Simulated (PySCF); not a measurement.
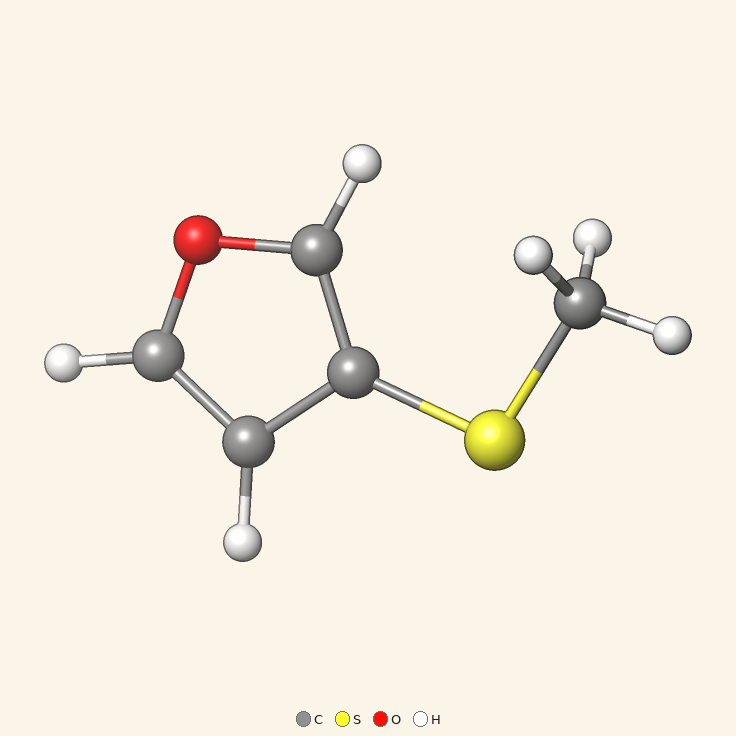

Ball-and-stick drawing of a structure. Every bond is drawn as one stick, whatever its order.

The geometry was computed by an optimisation with PBE0-D3(BJ)/def2-SVP. No frequency run is at hand to confirm it as a minimum.

Identify the structure.

Formula C₅H₆OS. As SMILES it reads `CSc1ccoc1`. Independent rings (smallest set): 1 of 5 members, 1 of them aromatic. Among its groups: thioether. The point group is Cs. Coordination: 1 C tetrahedral; 1 S bent; 4 C trigonal planar; 1 O bent.

Time and hardware: the PBE0-D3(BJ)/def2-SVP geometry optimisation behind this (13 atoms in its input) took 36 s (wall time) on one thread (processor not recorded).
